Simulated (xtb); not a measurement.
Run report: GeH3SO, geometry relaxation (part 1 of 4)

- system: GeH3SO, multiplicity 2, SMILES [OH][GeH2][S]
- method: GFN1-xTB (xtb 6.7.1 later snapshot)

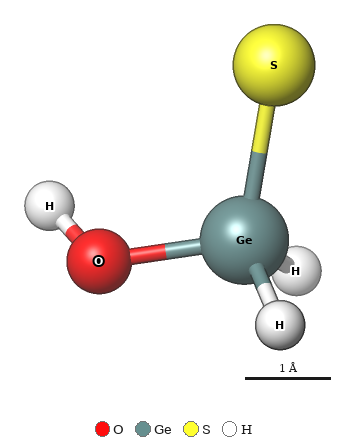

Fig. 1: The starting structure (ball-and-stick view, seen at a tilt). Sticks mark near contacts. Bond lengths as drawn: Ge–H 1.52 to 1.54 Å, Ge–O 1.74 Å, Ge–S 2.15 Å and H–O 1.07 Å.

### Input file (input.xyz)
```
6
GeH3OS
O     -0.46746000    -1.23464000     0.02190000
Ge     0.35854000     0.29483000     0.15963000
S     -1.12459000     1.85797000     0.16344000
H     -1.19687000    -1.35571000    -0.75195000
H      1.31485000     0.45871000    -1.03853000
H      1.15792000     0.10973000     1.43428000
```

Hardware: 1 thread of Arm Neoverse V2, 24 GiB of memory available, shared host.

Command:
```bash
xtb input.xyz --gfn1 -o normal -c 0 -u 1 | tee input.out
```

### The program's output
```
* xtb version 6.7.1
   ID    Z sym.   atoms
    1    8 O      1
    2   32 Ge     2
    3   16 S      3
    4    1 H      4-6

           -------------------------------------------------
          |                Calculation Setup                |
           -------------------------------------------------

          program call               : xtb input.xyz --gfn1 -o normal -c 0 -u 1
          coordinate file            : input.xyz
          omp threads                :                     1

########################################################################
[WARNING] Please study the warnings concerning your input carefully
-1- prog_main_parseArguments: The use of '--gfn1' is discouraged, please use '--gfn 1' next time
########################################################################

           -------------------------------------------------
          |                 G F N 1 - x T B                 |
           -------------------------------------------------

      * Hamiltonian:
        H0-scaling (s, p, d)           1.850000    2.250000    2.000000
        zeta-weighting                 0.000000
      * Dispersion:
        s8                             2.400000
        a1                             0.630000
        a2                             5.000000
        s9                             0.000000
      * Repulsion:
        kExp                           1.500000
        rExp                           1.000000
      * Coulomb:
        alpha                          2.000000
        third order                    atomic
        anisotropic                    false
      * Halogen bond correction:
        rad-scale                      1.300000
        damping                        0.440000

          ...................................................
          :                      SETUP                      :
          :.................................................:
          :  # basis functions                  30          :
          :  # atomic orbitals                  28          :
          :  # shells                           14          :
          :  # electrons                        19          :
          :  # halogen bonds                     0          :
          :  max. iterations                   250          :
          :  Hamiltonian                  GFN1-xTB          :
          :  restarted?                      false          :
          :  GBSA solvation                  false          :
          :  PC potential                    false          :
          :  electronic temp.          300.0000000     K    :
          :  accuracy                    1.0000000          :
          :  -> integral cutoff          0.2500000E+02      :
          :  -> integral neglect         0.1000000E-07      :
          :  -> SCF convergence          0.1000000E-05 Eh   :
          :  -> wf. convergence          0.2000000E-04 e    :
          :  Broyden damping             0.4000000          :
          :  net charge                          0          :
          :  unpaired electrons                  1          :
          ...................................................

 iter      E             dE          RMSdq      gap      omega  full diag
   1    -11.6201381 -0.116201E+02  0.554E+00    5.49       0.0  T
   2    -11.5185413  0.101597E+00  0.493E+00    7.29       1.0  T
   3    -11.5968418 -0.783005E-01  0.348E+00    5.25       1.0  T
   4    -11.6700385 -0.731967E-01  0.129E+00    6.71       1.0  T
   5    -11.6919036 -0.218651E-01  0.479E-01    6.46       1.0  T
   6    -11.6935644 -0.166082E-02  0.118E-01    6.57       1.0  T
   7    -11.6936042 -0.397424E-04  0.562E-02    6.57       1.0  T
   8    -11.6936086 -0.445706E-05  0.180E-02    6.58       2.3  T
   9    -11.6936080  0.665824E-06  0.180E-02    6.57       2.3  T
  10    -11.6936102 -0.227713E-05  0.349E-03    6.57      11.7  T
  11    -11.6936103 -0.115697E-06  0.440E-04    6.57      92.8  T
  12    -11.6936103 -0.190823E-08  0.399E-05    6.57    1022.7  T
  13    -11.6936103 -0.149054E-10  0.513E-06    6.57    7951.6  T

   *** convergence criteria satisfied after 13 iterations ***

         #    Occupation            Energy/Eh            Energy/eV
      -------------------------------------------------------------
         1        2.0000           -0.8631830             -23.4884
       ...           ...                  ...                  ...
         4        2.0000           -0.5703950             -15.5212
         5        2.0000           -0.5185854             -14.1114
         6        2.0000           -0.5107399             -13.8979
         7        2.0000           -0.4703871             -12.7999
         8        2.0000           -0.4576883             -12.4543
         9        1.5679           -0.4379735             -11.9179
        10        1.4321           -0.4374545             -11.9037 (HOMO)
        11                         -0.1958729              -5.3300 (LUMO)
        12                         -0.1773999              -4.8273
        13                         -0.1558031              -4.2396
        14                         -0.1223672              -3.3298
        15                         -0.1059436              -2.8829
       ...                                ...                  ...
        28                          0.4854947              13.2110
      -------------------------------------------------------------
                  HL-Gap            0.2415816 Eh            6.5738 eV
             Fermi-level           -0.3771889 Eh          -10.2638 eV

 SCC (total)                   0 d,  0 h,  0 min,  0.004 sec
 SCC setup                      ...        0 min,  0.000 sec (  1.246%)
 Dispersion                     ...        0 min,  0.000 sec (  0.552%)
 classical contributions        ...        0 min,  0.000 sec (  0.091%)
 integral evaluation            ...        0 min,  0.001 sec ( 21.932%)
 iterations                     ...        0 min,  0.002 sec ( 42.425%)
 molecular gradient             ...        0 min,  0.001 sec ( 31.822%)
 printout                       ...        0 min,  0.000 sec (  1.705%)

         :::::::::::::::::::::::::::::::::::::::::::::::::::::
         ::                     SUMMARY                     ::
         :::::::::::::::::::::::::::::::::::::::::::::::::::::
         :: total energy             -11.660661039481 Eh    ::
         :: gradient norm              0.111470598446 Eh/a0 ::
         :: HOMO-LUMO gap              6.573770623997 eV    ::
         ::.................................................::
         :: SCC energy               -11.693610348064 Eh    ::
         :: -> electrostatic           0.056923352921 Eh    ::
         :: repulsion energy           0.034564490100 Eh    ::
         :: dispersion energy         -0.001615181518 Eh    ::
         :: halogen bond corr.         0.000000000000 Eh    ::
         :: add. restraining           0.000000000000 Eh    ::
         :: total charge               0.000000000740 e     ::
         :::::::::::::::::::::::::::::::::::::::::::::::::::::

      -----------------------------------------------------------
     |                   =====================                   |
     |                        A N C O P T                        |
     |                   =====================                   |
     |               Approximate Normal Coordinate               |
     |                Rational Function Optimizer                |
      -----------------------------------------------------------

          ...................................................
          :                      SETUP                      :
          :.................................................:
          :   optimization level            normal          :
          :   max. optcycles                   200          :
          :   ANC micro-cycles                  20          :
          :   degrees of freedom                12          :
          :.................................................:
          :   RF solver                   davidson          :
          :   write xtbopt.log                true          :
          :   linear?                        false          :
          :   energy convergence         0.5000000E-05 Eh   :
          :   grad. convergence          0.1000000E-02 Eh/α :
          :   maximum RF displ.          1.0000000          :
          :   Hlow (freq-cutoff)         0.1000000E-01      :
          :   Hmax (freq-cutoff)         5.0000000          :
          :   S6 in model hess.         20.0000000          :
          ...................................................

generating ANC from exact Hessian ...
Using Lindh-Hessian (1995)
 Shifting diagonal of input Hessian by    5.4775908930295800E-003
 Lowest  eigenvalues of input Hessian
    0.000000    0.000000    0.000000    0.000000    0.000000    0.000000
    0.010000    0.011122    0.014897    0.018253    0.026458    0.031704
    0.102579    0.155303    0.357304    0.467779    0.774478    1.193706
 Highest eigenvalues
    0.102579    0.155303    0.357304    0.467779    0.774478    1.193706

........................................................................
.............................. CYCLE    1 ..............................
........................................................................

 iter      E             dE          RMSdq      gap      omega  full diag
   1    -11.6936103 -0.116936E+02  0.965E-06    6.57       0.0  T
   2    -11.6936103  0.418510E-11  0.203E-05    6.57    2009.9  T
   3    -11.6936103 -0.493294E-11  0.263E-06    6.57   15499.4  T
     SCC iter.                  ...        0 min,  0.000 sec
     gradient                   ...        0 min,  0.001 sec
 * total energy  :   -11.6606610 Eh     change       -0.3907985E-13 Eh
   gradient norm :     0.1114706 Eh/α   predicted     0.0000000E+00 (-100.00%)
   displ. norm   :     0.1868837 α      lambda       -0.1441934E-01
   maximum displ.:     0.0870181 α      in ANC's #7, #11, #8, ...

........................................................................
.............................. CYCLE    2 ..............................
........................................................................

 iter      E             dE          RMSdq      gap      omega  full diag
   1    -11.7161199 -0.117161E+02  0.245E-01    6.75       0.0  T
   2    -11.7153369  0.783017E-03  0.282E-01    6.65       1.0  T
   3    -11.7160711 -0.734252E-03  0.191E-01    6.79       1.0  T
   4    -11.7164555 -0.384372E-03  0.536E-02    6.74       1.0  T
   5    -11.7164701 -0.146013E-04  0.159E-02    6.73       2.6  T
   6    -11.7164715 -0.138949E-05  0.637E-03    6.74       6.4  T
   7    -11.7164718 -0.340404E-06  0.733E-04    6.74      55.7  T
   8    -11.7164718 -0.483061E-08  0.778E-05    6.74     524.8  T
   9    -11.7164718 -0.419220E-12  0.443E-05    6.74     921.9  T
     SCC iter.                  ...        0 min,  0.001 sec
     gradient                   ...        0 min,  0.001 sec
 * total energy  :   -11.6706414 Eh     change       -0.9980342E-02 Eh
   gradient norm :     0.0427817 Eh/α   predicted    -0.7461466E-02 ( -25.24%)
   displ. norm   :     0.1093395 α      lambda       -0.3171939E-02
   maximum displ.:     0.0492982 α      in ANC's #12, #11, #5, ...

........................................................................
.............................. CYCLE    3 ..............................
........................................................................

 iter      E             dE          RMSdq      gap      omega  full diag
   1    -11.7255450 -0.117255E+02  0.164E-01    6.71       0.0  T
   2    -11.7252389  0.306049E-03  0.202E-01    6.81       1.0  T
   3    -11.7255789 -0.339975E-03  0.946E-02    6.72       1.0  T
   4    -11.7256844 -0.105472E-03  0.419E-02    6.76       1.0  T
   5    -11.7256966 -0.122279E-04  0.117E-02    6.75       3.5  T
   6    -11.7256974 -0.806456E-06  0.186E-03    6.75      22.0  T
   7    -11.7256974 -0.190827E-07  0.256E-04    6.75     159.7  T
   8    -11.7256974 -0.240714E-09  0.122E-04    6.75     333.8  T
   9    -11.7256974 -0.132268E-09  0.786E-06    6.75    5194.8  T
     SCC iter.                  ...        0 min,  0.001 sec
     gradient                   ...        0 min,  0.001 sec
 * total energy  :   -11.6714561 Eh     change       -0.8146698E-03 Eh
   gradient norm :     0.0247664 Eh/α   predicted    -0.1604928E-02 (  97.00%)
   displ. norm   :     0.1526004 α      lambda       -0.1044870E-02
   maximum displ.:     0.1028766 α      in ANC's #3, #1, #2, ...

........................................................................
.............................. CYCLE    4 ..............................
........................................................................

 iter      E             dE          RMSdq      gap      omega  full diag
   1    -11.7219071 -0.117219E+02  0.117E-01    6.75       0.0  T
   2    -11.7216097  0.297377E-03  0.185E-01    6.67       1.0  T
   3    -11.7219795 -0.369769E-03  0.419E-02    6.74       1.0  T
   4    -11.7219998 -0.203379E-04  0.283E-02    6.72       1.4  T
   5    -11.7220065 -0.667889E-05  0.482E-03    6.73       8.5  T
   6    -11.7220067 -0.201786E-06  0.983E-04    6.73      41.5  T
   7    -11.7220067 -0.687028E-08  0.523E-04    6.73      78.0  T
   8    -11.7220067 -0.214669E-08  0.528E-05    6.73     772.9  T
   9    -11.7220067 -0.694733E-11  0.241E-05    6.73    1696.3  T
     SCC iter.                  ...        0 min,  0.001 sec
     gradient                   ...        0 min,  0.001 sec
 * total energy  :   -11.6719997 Eh     change       -0.5436091E-03 Eh
   gradient norm :     0.0099374 Eh/α   predicted    -0.5346016E-03 (  -1.66%)
   displ. norm   :     0.0721744 α      lambda       -0.1367055E-03
   maximum displ.:     0.0450375 α      in ANC's #1, #3, #2, ...

........................................................................
.............................. CYCLE    5 ..............................
........................................................................

 iter      E             dE          RMSdq      gap      omega  full diag
   1    -11.7218256 -0.117218E+02  0.294E-02    6.75       0.0  T
   2    -11.7218085  0.170906E-04  0.458E-02    6.74       1.0  T
   3    -11.7218291 -0.205783E-04  0.139E-02    6.76       2.9  T
   4    -11.7218319 -0.274532E-05  0.509E-03    6.75       8.0  T
   5    -11.7218320 -0.140806E-06  0.204E-03    6.76      20.0  T
   6    -11.7218320 -0.225962E-07  0.213E-04    6.76     191.9  T
   7    -11.7218320 -0.121867E-09  0.652E-05    6.76     626.4  T
   8    -11.7218320 -0.258460E-10  0.126E-05    6.76    3237.1  T
     SCC iter.                  ...        0 min,  0.001 sec
     gradient                   ...        0 min,  0.001 sec
 * total energy  :   -11.6721036 Eh     change       -0.1039221E-03 Eh
   gradient norm :     0.0103904 Eh/α   predicted    -0.6870988E-04 ( -33.88%)
   displ. norm   :     0.1221269 α      lambda       -0.2956590E-03
   maximum displ.:     0.0796384 α      in ANC's #3, #1, #2, ...

........................................................................
.............................. CYCLE    6 ..............................
........................................................................
```

The xtb run behind this (6 atoms in its input) took 0.07 s on one thread of Arm Neoverse V2. The machine was shared, so the time is rough.
